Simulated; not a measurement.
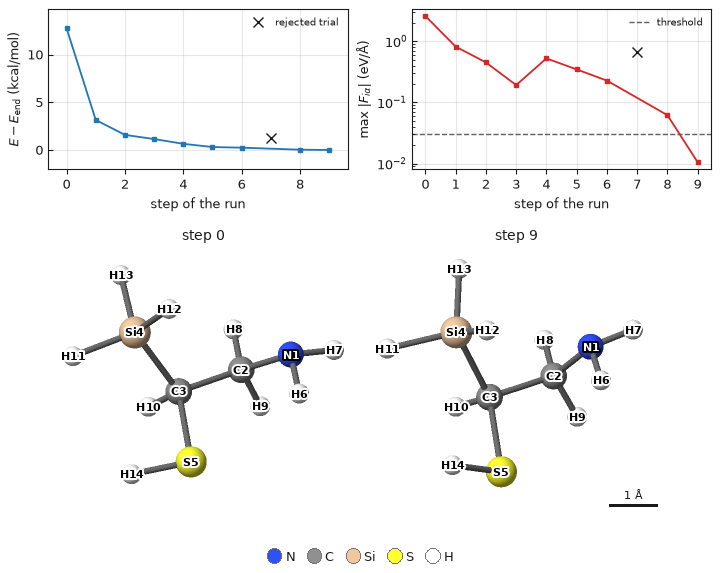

First and last geometry of a relaxation of C₂H₉NSSi (coarse preliminary run), with the history of the run. The picture is a ball-and-stick view, seen at a tilt.

The start comes from a force field.

These are results of an electronic-structure code, RKS PBE-D4/def2-SVP, not measurements.

The input:
```yaml
crystal:
  periodic: [false, false, false]
  atoms:
    - {symbol: N, position_ang: [-0.115900, 1.341500, 1.403200]}
    - {symbol: C, position_ang: [-0.878200, 0.911600, 0.200700]}
    - {symbol: C, position_ang: [-0.112800, -0.080900, -0.679300]}
    - {symbol: Si, position_ang: [0.306800, -1.757900, 0.079000]}
    - {symbol: S, position_ang: [1.530600, 0.631700, -1.217500]}
    - {symbol: H, position_ang: [0.743100, 1.776100, 1.100900]}
    - {symbol: H, position_ang: [-0.645000, 2.171000, 1.807800]}
    - {symbol: H, position_ang: [-1.783800, 0.481600, 0.513800]}
    - {symbol: H, position_ang: [-1.131800, 1.805200, -0.366800]}
    - {symbol: H, position_ang: [-0.654100, -0.242100, -1.560500]}
    - {symbol: H, position_ang: [0.856600, -2.650400, -0.914900]}
    - {symbol: H, position_ang: [1.148900, -1.726800, 1.284600]}
    - {symbol: H, position_ang: [-1.104700, -2.382800, 0.443600]}
    - {symbol: H, position_ang: [1.827200, -0.307100, -2.065800]}
basis:
  gaussian: {orbitals: def2-SVP}
hamiltonian: {xc: pbe, dispersion: d4}
relax: {f_tol: 0.03, max_steps: 200}
```

> Read the history and describe the run.

It converged. After 8 accepted moves (9 points after the start) the energy has fallen by 12.8 kcal/mol. The largest force component goes from 2.6 to 0.011 eV/Å. The line search rejected the trial step at point 7 of the run, counted from 0. H13 moves most after the best rigid fit: 0.60 Å. By element the largest moves are H 0.60 Å, S 0.35 Å, N 0.32 Å, Si 0.19 Å, C 0.18 Å. Near-neighbour distances that change, for instance: Si4–H13 1.586 → 1.505 Å, Si4–H11 1.445 → 1.512 Å, S5–H14 1.300 → 1.363 Å, C2–H8 1.050 → 1.112 Å. Among the angles between lasting bonds that change: N1–C2–H9 107.7° → 115.4°, C2–C3–Si4 117.1° → 109.6°, C3–Si4–H13 104.2° → 110.5°. Among other motions, groups turn about C3–S5 by about 35°. The run took roughly 110 core-seconds on a shared host.
